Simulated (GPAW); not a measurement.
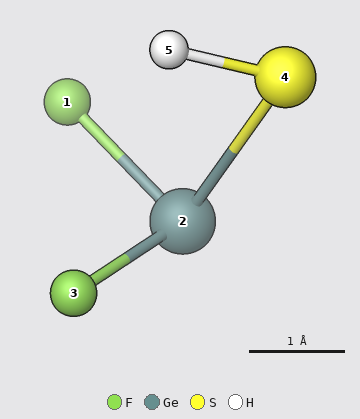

**Figure 1.** The input geometry (ball-and-stick view, seen at an oblique angle; atoms are numbered from 1 in the order of the input). Sticks mark near contacts.

# Run report: GeHSF2, property calculation

- system: GeHSF2, multiplicity 2, SMILES [F][Ge]([F])[SH]
- method: PBE/real-space grid, UKS, scalar-relativistic datasets (GPAW 26.7.0)

The geometry comes from this level: GFN2-xTB.

The input (calc.py)
```python
import numpy as np
from ase.io import read
from ase.units import Debye
from gpaw import GPAW

# Geometry
molecule = read("f2gehs.sdf")
molecule.center(vacuum=4.5)
molecule.set_initial_magnetic_moments([0.25, 0.25, 0.25, 0.25, 0.0])

# Ground state
dft = GPAW(mode="fd",
           maxiter=100,
           h=0.18,
           symmetry="off",
           occupations={"name": "fermi-dirac", "width": 0.01, "fixmagmom": True},
           xc="PBE",
           txt="f2gehs.txt")
molecule.calc = dft

energy = molecule.get_potential_energy()
print(f"Energy = {energy:.5f} eV")
forces = molecule.get_forces()
print("Forces (eV/Ang)")
for symbol, f in zip(molecule.symbols, forces):
    print(f'{symbol:2} {f[0]:9.4f} {f[1]:9.4f} {f[2]:9.4f}')
dipole = molecule.get_dipole_moment() / Debye
print(f"Dipole                  {np.linalg.norm(dipole):.3f} D")
print("Moments:", molecule.get_magnetic_moments().round(3))
```

File f2gehs.sdf
```

     RDKit          3D

  5  4  0  0  0  0  0  0  0  0999 V2000
    0.2581    0.2060    1.7644 F   0  0  0  0  0  0  0  0  0  0  0  0
   -0.1360   -1.0838    0.5187 Ge  0  0  0  0  0  3  0  0  0  0  0  0
    1.4773   -0.9297   -0.3451 F   0  0  0  0  0  0  0  0  0  0  0  0
   -1.3249    0.4993   -1.0285 S   0  0  0  0  0  0  0  0  0  0  0  0
   -0.2745    1.3082   -0.9096 H   0  0  0  0  0  0  0  0  0  0  0  0
  2  1  1  0
  3  2  1  0
  4  2  1  0
  5  4  1  0
M  RAD  1   2   2
M  END
$$$$
```

Hardware: 1 thread of Arm Neoverse V2, 24 GiB of memory available, shared host.

Launch command:
```bash
python3 calc.py
```

Output
```
Energy = -20.59166 eV
Forces (eV/Ang)
F    -0.3245   -1.0907   -0.5589
Ge    1.1342    2.1554   -0.4133
F    -1.1177   -0.3220    0.6059
S    -0.4302   -1.0686    0.3167
H     0.5936    0.3571    0.0667
Dipole                  2.517 D
Moments: [ 0.063  0.123  0.062  0.26  -0.003]
```

Results in brief

| quantity | value |
| --- | --- |
| outcome | converged |
| energy relative to the program's reference atoms | −20.5917 eV |
| largest force | 2.470 eV/Å |
| dipole moment | 2.52 D |
| wall time | 58 s |
| peak memory | 0.94 GiB |
